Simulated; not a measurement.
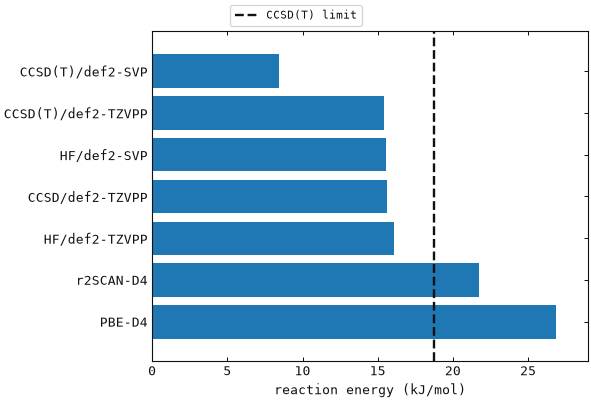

Electronic reaction energy of GeH₄S ([SH][GeH3]) + C₂H₆O (CCO) → C₂H₈GeO (CC[O][GeH3]) + H₂S (S) (SMILES in brackets) at several levels (functionals in def2-TZVPP unless a basis is named), isolated molecules at PBE0-D4 triple-zeta geometries, minima by their frequencies, no zero-point or thermal terms. The line is frozen-core CCSD(T) at the basis limit (MP2 extrapolated from triple and quadruple zeta, plus CCSD(T) less MP2 in a smaller set). The distance of CCSD(T)/def2-SVP, CCSD(T)/def2-TZVPP, HF/def2-SVP and CCSD/def2-TZVPP to the limit includes basis error.

**What range do the values span, the line included?**

From 8.4 kJ/mol (CCSD(T)/def2-SVP) to 26.8 kJ/mol (PBE-D4).

**What do zero-point energy and temperature add?**

Zero-point change −10.1 kJ/mol; at 298.15 K and 1 bar the CCSD(T) limit plus thermal terms gives an enthalpy of reaction of 10.7 and a free energy of 13.6 kJ/mol (harmonic PBE0-D4 modes, ideal gas).

Note: no scalar relativity up to krypton; outer-core shells are correlated without core-valence functions, which makes the correlated values less sure; one conformer of each flexible molecule.
